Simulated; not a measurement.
# Y on Mo(110): change of the work function, part 2 of 4

Wanted: Δφ(θ) for Y/Mo(110), starting from the hollow site.

Plane-wave DFT, PBE, built-in PAW.

So far, work function, upper face (eV): step 2 (the clean slab) 4.60.

**3. Adsorbate added, k-mesh 4×4×1, coverage 0.111 ML**

System of this step: YMo36 (Y/Mo(110)). The cell holds 37 atoms: 36 Mo and 1 Y. Cell: a = 8.184 Å, b = 8.184 Å, c = 27.826 Å, α = 90.0°, β = 90.0°, γ = 70.5°. Vacuum lies along c.

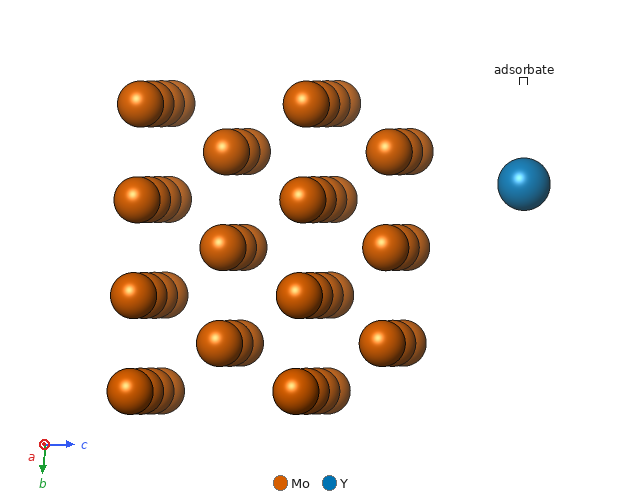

The cell of this step (molybdenum orange, yttrium blue). Some periodic images of atoms are drawn too.

The clean slab as it ended is repeated in the plane and the adsorbate is set on one face; the cell's size fixes the coverage, and the k-mesh shrinks with it to keep the sampling density about even. Adsorbate and upper layers relax, since the dipole depends on the height.

File input.yaml:

```yaml
crystal:
  lattice:
    - [6.6821590821, -4.725, 0.0]
    - [6.6821590821, 4.725, 0.0]
    - [0.0, 0.0, 27.8263100802]
  atoms:
    - { symbol: Mo, position: [0.0, 0.0, 0.3234349065] }
    - { symbol: Mo, position: [0.1666666667, 0.1666666667, 0.403480962] }
    - { symbol: Mo, position: [0.0, 0.0, 0.4843260239] }
    - { symbol: Mo, position: [0.1666666667, 0.1666666667, 0.5614527331] }
    - { symbol: Mo, position: [0.0, 0.3333333333, 0.3234349065] }
    - { symbol: Mo, position: [0.1666666667, 0.5, 0.403480962] }
    - { symbol: Mo, position: [0.0, 0.3333333333, 0.4843260239] }
    - { symbol: Mo, position: [0.1666666667, 0.5, 0.5614527331] }
    - { symbol: Mo, position: [0.0, 0.6666666667, 0.3234349065] }
    - { symbol: Mo, position: [0.1666666667, 0.8333333333, 0.403480962] }
    - { symbol: Mo, position: [0.0, 0.6666666667, 0.4843260239] }
    - { symbol: Mo, position: [0.1666666667, 0.8333333333, 0.5614527331] }
    - { symbol: Mo, position: [0.3333333333, 0.0, 0.3234349065] }
    - { symbol: Mo, position: [0.5, 0.1666666667, 0.403480962] }
    - { symbol: Mo, position: [0.3333333333, 0.0, 0.4843260239] }
    - { symbol: Mo, position: [0.5, 0.1666666667, 0.5614527331] }
    - { symbol: Mo, position: [0.3333333333, 0.3333333333, 0.3234349065] }
    - { symbol: Mo, position: [0.5, 0.5, 0.403480962] }
    - { symbol: Mo, position: [0.3333333333, 0.3333333333, 0.4843260239] }
    - { symbol: Mo, position: [0.5, 0.5, 0.5614527331] }
    - { symbol: Mo, position: [0.3333333333, 0.6666666667, 0.3234349065] }
    - { symbol: Mo, position: [0.5, 0.8333333333, 0.403480962] }
    - { symbol: Mo, position: [0.3333333333, 0.6666666667, 0.4843260239] }
    - { symbol: Mo, position: [0.5, 0.8333333333, 0.5614527331] }
    - { symbol: Mo, position: [0.6666666667, 0.0, 0.3234349065] }
    - { symbol: Mo, position: [0.8333333333, 0.1666666667, 0.403480962] }
    - { symbol: Mo, position: [0.6666666667, 0.0, 0.4843260239] }
    - { symbol: Mo, position: [0.8333333333, 0.1666666667, 0.5614527331] }
    - { symbol: Mo, position: [0.6666666667, 0.3333333333, 0.3234349065] }
    - { symbol: Mo, position: [0.8333333333, 0.5, 0.403480962] }
    - { symbol: Mo, position: [0.6666666667, 0.3333333333, 0.4843260239] }
    - { symbol: Mo, position: [0.8333333333, 0.5, 0.5614527331] }
    - { symbol: Mo, position: [0.6666666667, 0.6666666667, 0.3234349065] }
    - { symbol: Mo, position: [0.8333333333, 0.8333333333, 0.403480962] }
    - { symbol: Mo, position: [0.6666666667, 0.6666666667, 0.4843260239] }
    - { symbol: Mo, position: [0.8333333333, 0.8333333333, 0.5614527331] }
    - { symbol: "Y", position: [0.28, 0.28, 0.6765650935] }
kpoints:
  mp_grid: { grid: [4, 4, 1] }
hamiltonian:
  xc: pbe
scf:
  occupations: { method: fermi_dirac, width: 0.1 }
  convergence: { dr2_threshold: 1.0e-08 }
efield:
  axis: 3
  dipole_correction: true
  ramp_position: 0.97
  ramp_width: 0.06
relax:
  f_tol: 0.02
  max_steps: 60
  constraints:
    - { sites: [0, 1, 4, 5, 8, 9, 12, 13, 16, 17, 20, 21, 24, 25, 28, 29, 32, 33] }
output:
  write_potential: true
  write_density: true
  volumetric_format: npy
```

On the command line:

```console
$ dft run input.yaml --threads 4 --pin off --max-ram 16384MiB --backend cpu --events-out ev --progress --plain --runs-dir out
```

Numbers of over 12 decimals in the logs are rounded to 6 here.

Log:

```text
[...]
Crystal: 37 atoms, lattice volume = 1757.131 Å³
Basis set: ecut = 420 eV, 34417 PW (Γ), exchange–correlation on 120×120×384 points (8 copies of the dense FFT grid, shifted against one another)
Bands: 309, of which v1, the nominal top of the filled ones, is band 258 counted from 1 (257 counted from 0)
Symmetry: 2 space group operations
[...]
k-points: 7 of 16 (time reversal used)
[...]
SCF iter   1: F=—  HF=-182242.719815 eV  |F-HF|=—  |Δ(HF+E_count)|=         —  Δρ=8.49e-3  dr2=2.16e1  ethr=1.77e-3  p=0.727 e·Å  D=7.48e-2 V/Å  ΔV_dip=-2.08 eV  dr2_dipole=1.17e1  V_vac-E_F(+/−)=2.86/4.94 eV  ⟨swp⟩=10.4  Hψ=11049  notcnv=0
[...]
SCF iter  12: F=-182242.406487 eV  HF=-182242.406487 eV  |F-HF|=9.02e-10  |Δ(HF+E_count)|=   6.29e-9  Δρ=1.53e-7  dr2=1.14e-9  ethr=1.94e-12  p=0.605 e·Å  D=6.23e-2 V/Å  ΔV_dip=-1.73 eV  dr2_dipole=3.82e-11  V_vac-E_F(+/−)=2.92/4.66 eV  ⟨swp⟩=10.4  Hψ=14473  notcnv=0
SCF 1 converged in 12 iterations: F = -182242.406487 eV  dr2 = 1.14e-9
[...]
relax step   1: F+E_penalty+E_count = -182242.40648703 eV  Δ(F+E_penalty+E_count) = +0.000e0 eV  max|allowed force component| = 2.583e0 eV/Å  Δτ_max = 0.0000 Å  (12 SCF iters, accepted)
[...]
SCF iter   1: F=—  HF=-182243.090968 eV  |F-HF|=—  |Δ(HF+E_count)|=         —  Δρ=2.95e-3  dr2=9.04e-1  ethr=1.45e-4  p=0.605 e·Å  D=6.23e-2 V/Å  ΔV_dip=-1.73 eV  dr2_dipole=2.30e-1  V_vac-E_F(+/−)=2.94/4.67 eV  ⟨swp⟩=1.0  Hψ=6103  notcnv=0
[...]
eigensolver tolerance schedule calibrated: the retry pair's looser diagonalisation under-reported the residual by θ = 0.18 (0.13/decade); ethr = c·dr2/N_el runs at the constant in force after the calibration composes with the one it found (an armed cap, an earlier calibration), c = 5.7e-2
[...]
SCF iter   2: F=—  HF=-182243.046815 eV  |F-HF|=—  |Δ(HF+E_count)|=   4.42e-2  Δρ=1.14e-3  dr2=6.71e-2  ethr=1.00e-4  p=0.634 e·Å  D=6.53e-2 V/Å  ΔV_dip=-1.82 eV  dr2_dipole=4.73e-5  V_vac-E_F(+/−)=2.84/4.65 eV  ⟨swp⟩=2.0  Hψ=3991  notcnv=0
[...]
SCF iter  11: F=-182243.044915 eV  HF=-182243.044915 eV  |F-HF|=1.11e-9  |Δ(HF+E_count)|=   7.36e-9  Δρ=1.91e-7  dr2=1.42e-9  ethr=1.11e-12  p=0.647 e·Å  D=6.66e-2 V/Å  ΔV_dip=-1.85 eV  dr2_dipole=6.12e-11  V_vac-E_F(+/−)=2.80/4.65 eV  ⟨swp⟩=11.6  Hψ=15312  notcnv=0
SCF 2 converged in 11 iterations: F = -182243.044915 eV  dr2 = 1.42e-9
relax step   2: F+E_penalty+E_count = -182243.04491512 eV  Δ(F+E_penalty+E_count) = -6.384e-1 eV  max|allowed force component| = 2.645e0 eV/Å  Δτ_max = 0.1982 Å  (11 SCF iters, accepted)
SCF iter   1: F=—  HF=-182243.639735 eV  |F-HF|=—  |Δ(HF+E_count)|=         —  Δρ=3.21e-3  dr2=1.41e0  ethr=1.55e-3  p=0.647 e·Å  D=6.66e-2 V/Å  ΔV_dip=-1.85 eV  dr2_dipole=3.96e-1  V_vac-E_F(+/−)=2.82/4.67 eV  ⟨swp⟩=4.4  Hψ=3762  notcnv=1
[...]
SCF iter  10: F=-182243.582182 eV  HF=-182243.582182 eV  |F-HF|=9.60e-10  |Δ(HF+E_count)|=   6.49e-9  Δρ=3.52e-7  dr2=5.46e-9  ethr=1.94e-12  p=0.664 e·Å  D=6.83e-2 V/Å  ΔV_dip=-1.90 eV  dr2_dipole=2.14e-10  V_vac-E_F(+/−)=2.75/4.65 eV  ⟨swp⟩=11.1  Hψ=15719  notcnv=0
SCF 3 converged in 10 iterations: F = -182243.582182 eV  dr2 = 5.46e-9
relax step   3: F+E_penalty+E_count = -182243.58218209 eV  Δ(F+E_penalty+E_count) = -5.373e-1 eV  max|allowed force component| = 2.234e0 eV/Å  Δτ_max = 0.1950 Å  (10 SCF iters, accepted)
[...]
relax step   4: F+E_penalty+E_count = -182243.95236580 eV  Δ(F+E_penalty+E_count) = -3.702e-1 eV  max|allowed force component| = 1.262e0 eV/Å  Δτ_max = 0.1954 Å  (10 SCF iters, accepted)
[...]
relax step   5: F+E_penalty+E_count = -182244.13274797 eV  Δ(F+E_penalty+E_count) = -1.804e-1 eV  max|allowed force component| = 3.187e-1 eV/Å  Δτ_max = 0.1994 Å  (10 SCF iters, accepted)
[...]
relax step   6: F+E_penalty+E_count = -182244.20151573 eV  Δ(F+E_penalty+E_count) = -6.877e-2 eV  max|allowed force component| = 2.263e-1 eV/Å  Δτ_max = 0.1945 Å  (10 SCF iters, accepted)
[...]
relax step   7: F+E_penalty+E_count = -182244.24775422 eV  Δ(F+E_penalty+E_count) = -4.624e-2 eV  max|allowed force component| = 2.394e-1 eV/Å  Δτ_max = 0.2000 Å  (10 SCF iters, accepted)
[...]
relax step   8: F+E_penalty+E_count = -182244.27083032 eV  Δ(F+E_penalty+E_count) = -2.308e-2 eV  max|allowed force component| = 4.219e-2 eV/Å  Δτ_max = 0.2000 Å  (10 SCF iters, accepted)
SCF iter   1: F=—  HF=-182244.270151 eV  |F-HF|=—  |Δ(HF+E_count)|=         —  Δρ=6.12e-4  dr2=1.54e-2  ethr=3.09e-5  p=0.600 e·Å  D=6.17e-2 V/Å  ΔV_dip=-1.72 eV  dr2_dipole=8.16e-7  V_vac-E_F(+/−)=2.94/4.66 eV  ⟨swp⟩=3.7  Hψ=3963  notcnv=0
[...]
SCF iter   8: F=-182244.272146 eV  HF=-182244.272146 eV  |F-HF|=1.28e-8  |Δ(HF+E_count)|=   9.04e-8  Δρ=4.30e-7  dr2=5.22e-9  ethr=1.94e-12  p=0.599 e·Å  D=6.17e-2 V/Å  ΔV_dip=-1.72 eV  dr2_dipole=2.27e-12  V_vac-E_F(+/−)=2.94/4.66 eV  ⟨swp⟩=8.9  Hψ=17006  notcnv=0
SCF 9 converged in 8 iterations: F = -182244.272146 eV  dr2 = 5.22e-9
relax step   9: F+E_penalty+E_count = -182244.27214587 eV  Δ(F+E_penalty+E_count) = -1.316e-3 eV  max|allowed force component| = 7.272e-3 eV/Å  Δτ_max = 0.0470 Å  (8 SCF iters, accepted)
NSCF: frozen V_eff on 7 k-points
[...]
SCF converged after 8 iterations
Free energy (F): -182244.272146 eV
[...]
Internal energy: -182243.197750 eV  (E = F + TS)
E sigma→0 (E₀):  -182243.734948 eV
Entropy (-TS):   -1.074396 eV (-29.038 meV/atom)
Fermi energy:    4.499283 eV
Dipole field:    D = 0.061727 V/Å  (p = 0.599404 e·Å, saw-weighted, corrected)
Work function:   Φ+ = 2.9390 eV   Φ− = 4.6566 eV
[...]
--- Forces (eV/Å), atoms counted from 1 ---
  atom   1  Mo    -0.02670217     0.00000000     0.51751066
  atom   2  Mo    -0.03437791     0.00000000    -0.51235327
  atom   3  Mo    -0.00145799     0.00000000     0.00327687
  atom   4  Mo    -0.00177454     0.00000000     0.00091948
  atom   5  Mo     0.00762581    -0.00172251     0.50822801
  atom   6  Mo    -0.00106276    -0.00602327    -0.52265973
  atom   7  Mo     0.00206702    -0.00112430    -0.00142842
  atom   8  Mo    -0.00233822    -0.00217645    -0.00421755
  atom   9  Mo    -0.00033430    -0.01986227     0.51163284
  atom  10  Mo    -0.01245117    -0.01543407    -0.50048139
  atom  11  Mo     0.00293260     0.00167642    -0.00037380
  atom  12  Mo    -0.00185635     0.00412620    -0.00209849
  atom  13  Mo     0.00762581     0.00172251     0.50822801
  atom  14  Mo    -0.00106276     0.00602327    -0.52265973
  atom  15  Mo     0.00206702     0.00112430    -0.00142842
  atom  16  Mo    -0.00233822     0.00217645    -0.00421755
  atom  17  Mo     0.00014596     0.00000000     0.51522201
  atom  18  Mo     0.03470896     0.00000000    -0.51202030
  atom  19  Mo     0.00072756     0.00000000     0.00315198
  atom  20  Mo     0.00352030     0.00000000     0.00192509
  atom  21  Mo    -0.00725505    -0.00202093     0.50811656
  atom  22  Mo     0.01248130     0.01501883    -0.49933605
  atom  23  Mo     0.00110388     0.00073133     0.00223799
  atom  24  Mo     0.00106815    -0.00189310    -0.00048466
  atom  25  Mo    -0.00033430     0.01986227     0.51163284
  atom  26  Mo    -0.01245117     0.01543407    -0.50048139
  atom  27  Mo     0.00293260    -0.00167642    -0.00037380
  atom  28  Mo    -0.00185635    -0.00412620    -0.00209849
  atom  29  Mo    -0.00725505     0.00202093     0.50811656
  atom  30  Mo     0.01248130    -0.01501883    -0.49933605
  atom  31  Mo     0.00110388    -0.00073133     0.00223799
  atom  32  Mo     0.00106815     0.00189310    -0.00048466
  atom  33  Mo     0.02664151     0.00000000     0.51759176
  atom  34  Mo    -0.00047729     0.00000000    -0.53685742
  atom  35  Mo    -0.00256221     0.00000000    -0.00439132
  atom  36  Mo    -0.00492536     0.00000000     0.00727248
  atom  37  Y      0.00255363     0.00000000     0.00049140
  max |Σ_I F_I| component: 1.77e-5 eV/Å
--- Band table (eV; the first three rows and the last of 7) ---
  k-point 0: bands = [... 254 lower, 4.2874, 4.5525, 4.5698, 4.8261, 4.8292, 4.8735, 5.0518, 5.0761, ... 47 higher]
  k-point 1: bands = [... 254 lower, 4.4463, 4.5189, 4.6653, 4.7114, 4.7495, 4.8144, 4.8561, 4.9319, ... 47 higher]
  k-point 2: bands = [... 254 lower, 4.3409, 4.4419, 4.5323, 4.5336, 4.5485, 4.5957, 4.7919, 4.8132, ... 47 higher]
  k-point 6: bands = [... 254 lower, 4.0204, 4.0781, 4.0955, 4.1352, 4.1606, 4.2128, 4.3126, 4.3318, ... 47 higher]
--- Relaxed structure (9 steps of the walk, 9 accepted, 0 SCFs on fresh bases) ---
  F+E_penalty+E_count = -182244.27214587 eV   max|allowed force component| = 7.272e-3 eV/Å
  atoms:
    - { symbol: Mo, position: [0.0, 0.0, 0.3234349065] }
    - { symbol: Mo, position: [0.1666666667, 0.1666666667, 0.403481] }
    - { symbol: Mo, position: [0.000395456, 0.000395456, 0.484580] }
    - { symbol: Mo, position: [0.167543, 0.167543, 0.563024] }
    - { symbol: Mo, position: [5.551115123125783e-17, 0.3333333333, 0.3234349065] }
    - { symbol: Mo, position: [0.1666666667, 0.5, 0.403481] }
    - { symbol: Mo, position: [-0.00168342, 0.333438, 0.483967] }
    - { symbol: Mo, position: [0.163722, 0.502987, 0.561190] }
    - { symbol: Mo, position: [5.551115123125783e-17, 0.666667, 0.3234349065] }
    - { symbol: Mo, position: [0.166667, 0.833333, 0.403481] }
    - { symbol: Mo, position: [-0.000815447, 0.667467, 0.484184] }
    - { symbol: Mo, position: [0.169109, 0.834350, 0.562808] }
    - { symbol: Mo, position: [0.3333333333, 5.551115123125783e-17, 0.3234349065] }
    - { symbol: Mo, position: [0.5, 0.1666666667, 0.403481] }
    - { symbol: Mo, position: [0.333438, -0.00168342, 0.483967] }
    - { symbol: Mo, position: [0.502987, 0.163722, 0.561190] }
    - { symbol: Mo, position: [0.333333, 0.333333, 0.3234349065] }
    - { symbol: Mo, position: [0.5, 0.5, 0.403481] }
    - { symbol: Mo, position: [0.333325, 0.333325, 0.483207] }
    - { symbol: Mo, position: [0.499050, 0.499050, 0.563046] }
    - { symbol: Mo, position: [0.333333, 0.6666666667, 0.3234349065] }
    - { symbol: Mo, position: [0.5, 0.833333, 0.403481] }
    - { symbol: Mo, position: [0.333239, 0.668289, 0.483958] }
    - { symbol: Mo, position: [0.497596, 0.832292, 0.562795] }
    - { symbol: Mo, position: [0.666667, 5.551115123125783e-17, 0.3234349065] }
    - { symbol: Mo, position: [0.833333, 0.166667, 0.403481] }
    - { symbol: Mo, position: [0.667467, -0.000815447, 0.484184] }
    - { symbol: Mo, position: [0.834350, 0.169109, 0.562808] }
    - { symbol: Mo, position: [0.6666666667, 0.333333, 0.3234349065] }
    - { symbol: Mo, position: [0.833333, 0.5, 0.403481] }
    - { symbol: Mo, position: [0.668289, 0.333239, 0.483958] }
    - { symbol: Mo, position: [0.832292, 0.497596, 0.562795] }
    - { symbol: Mo, position: [0.6666666667, 0.6666666667, 0.3234349065] }
    - { symbol: Mo, position: [0.8333333333, 0.8333333333, 0.403481] }
    - { symbol: Mo, position: [0.666287, 0.666287, 0.484613] }
    - { symbol: Mo, position: [0.833416, 0.833416, 0.561234] }
    - { symbol: Y, position: [0.332994, 0.332994, 0.645195] }
```

Wall time 22 min (4 threads of Arm Neoverse V2, shared host); peak memory 9.9 GiB; 89 min of CPU time.

Step by step:

```csv
step,energy less that of the first step (eV),largest force component (eV/Å)
1,0.0000,2.5832
2,-0.6384,2.6446
3,-1.1757,2.2341
4,-1.5459,1.2624
5,-1.7263,0.3187
6,-1.7950,0.2263
7,-1.8413,0.2394
8,-1.8643,0.0422
9,-1.8657,0.0073
```

Forces are held to the 2 operations that the run works with; a distortion that breaks them can't arise in this run.

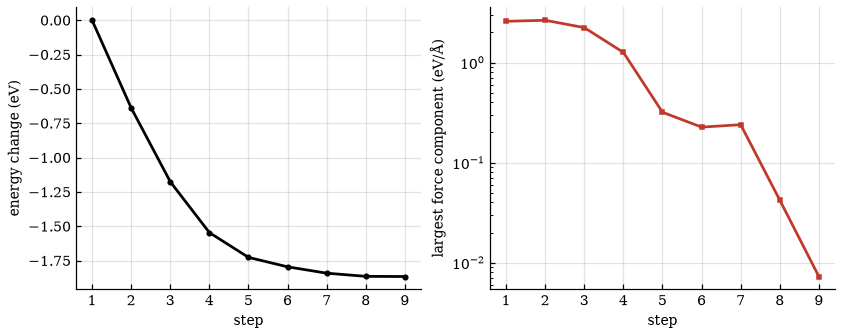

Energy and largest force along the relaxation.

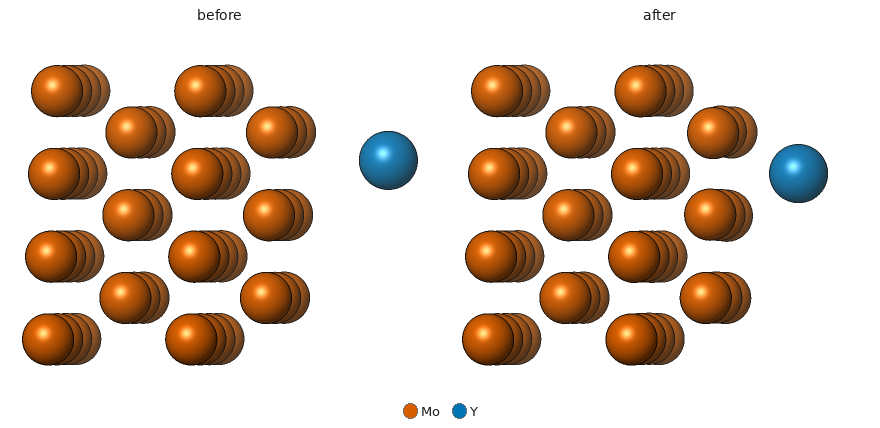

Before and after, at one scale.

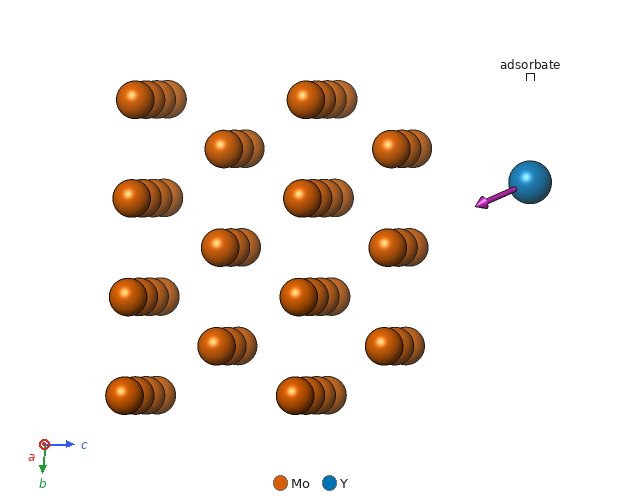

Displacements in the relaxation, exaggerated; the longest in the cell stands for 1.12 Å. Some periodic images of atoms are drawn too.

The atoms that moved most (Å):

```csv
atom,dx,dy,dz,length
Y37,0.708,0.000,-0.873,1.124
Mo20,-0.013,0.000,0.044,0.046
Mo4,0.012,0.000,0.044,0.045
Mo28,0.023,0.007,0.038,0.045
Mo12,0.023,-0.007,0.038,0.045
Mo24,-0.023,0.006,0.037,0.044
Mo32,-0.023,-0.006,0.037,0.044
Mo19,0.000,0.000,-0.031,0.031
```

The relaxed structure:

```cif
data_structure
_symmetry_space_group_name_H-M 'P 1'
_symmetry_Int_Tables_number 1
_cell_length_a 8.1839
_cell_length_b 8.1839
_cell_length_c 27.8263
_cell_angle_alpha 90.000
_cell_angle_beta 90.000
_cell_angle_gamma 70.529
_cell_volume 1757.13
loop_
_atom_site_label
_atom_site_type_symbol
_atom_site_fract_x
_atom_site_fract_y
_atom_site_fract_z
_atom_site_occupancy
Mo1 Mo 0.00000 0.00000 0.32343 1
Mo2 Mo 0.16667 0.16667 0.40348 1
Mo3 Mo 0.00040 0.00040 0.48458 1
Mo4 Mo 0.16754 0.16754 0.56302 1
Mo5 Mo 0.00000 0.33333 0.32343 1
Mo6 Mo 0.16667 0.50000 0.40348 1
Mo7 Mo 0.99832 0.33344 0.48397 1
Mo8 Mo 0.16372 0.50299 0.56119 1
Mo9 Mo 0.00000 0.66667 0.32343 1
Mo10 Mo 0.16667 0.83333 0.40348 1
Mo11 Mo 0.99918 0.66747 0.48418 1
Mo12 Mo 0.16911 0.83435 0.56281 1
Mo13 Mo 0.33333 0.00000 0.32343 1
Mo14 Mo 0.50000 0.16667 0.40348 1
Mo15 Mo 0.33344 0.99832 0.48397 1
Mo16 Mo 0.50299 0.16372 0.56119 1
Mo17 Mo 0.33333 0.33333 0.32343 1
Mo18 Mo 0.50000 0.50000 0.40348 1
Mo19 Mo 0.33332 0.33332 0.48321 1
Mo20 Mo 0.49905 0.49905 0.56305 1
Mo21 Mo 0.33333 0.66667 0.32343 1
Mo22 Mo 0.50000 0.83333 0.40348 1
Mo23 Mo 0.33324 0.66829 0.48396 1
Mo24 Mo 0.49760 0.83229 0.56279 1
Mo25 Mo 0.66667 0.00000 0.32343 1
Mo26 Mo 0.83333 0.16667 0.40348 1
Mo27 Mo 0.66747 0.99918 0.48418 1
Mo28 Mo 0.83435 0.16911 0.56281 1
Mo29 Mo 0.66667 0.33333 0.32343 1
Mo30 Mo 0.83333 0.50000 0.40348 1
Mo31 Mo 0.66829 0.33324 0.48396 1
Mo32 Mo 0.83229 0.49760 0.56279 1
Mo33 Mo 0.66667 0.66667 0.32343 1
Mo34 Mo 0.83333 0.83333 0.40348 1
Mo35 Mo 0.66629 0.66629 0.48461 1
Mo36 Mo 0.83342 0.83342 0.56123 1
Y37 Y 0.33299 0.33299 0.64520 1
```

This step gave:

```
energy at zero smearing        : -182243.7349 eV
work function, upper face      : 2.939 eV
work function, lower face      : 4.657 eV
dipole along the normal        : 0.5994 e·Å
step between the vacuum levels : -1.718 eV
```

Running mean over 2.227 Å of the planar mean; the ramp of the sawtooth is left out. Electron's electrostatic potential energy less the Fermi level against z:

```csv
z (Å),electron's electrostatic potential energy less the Fermi level (eV)
4,4.66
5,4.64
6,4.52
7,3.16
8,-5.99
9,-12.4
10,-12.7
11,-12.9
12,-12.8
13,-12.8
14,-13.1
15,-13.1
16,-11.7
17,-3.02
18,1.40
19,2.04
20,2.79
21,2.92
22,2.94
23,2.94
24,2.94
```

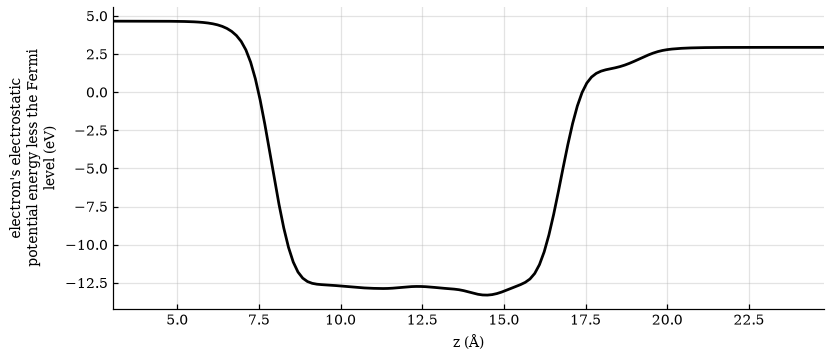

Electron's electrostatic potential energy less the Fermi level, plotted against z.

The relaxation took 9 steps and lowered the energy by 1.9 eV; the largest force on the free atoms ends at 0.0073 eV/Å.

The covered face has 2.94 eV, -1.66 eV against the clean one; the bare back face has moved by -0.04 eV, a measure of how thin the slab is.

(Continued in part 3 of 4.)

[Logs are printed without paths, hosts, clocks, repeated set-up lines and the standing remarks that a program may print on its own settings, such as how far it seeks lower states.]

[Hosts, paths, dates, database ids (printed as entryN), source tags and the programs' standing remarks are cut or masked in the printed files.]

[Maps of the electrostatic potential energy from the program leave out the sawtooth potential of an applied field or a dipole correction, so their vacuum need not be flat; planar profiles and work functions include it.]
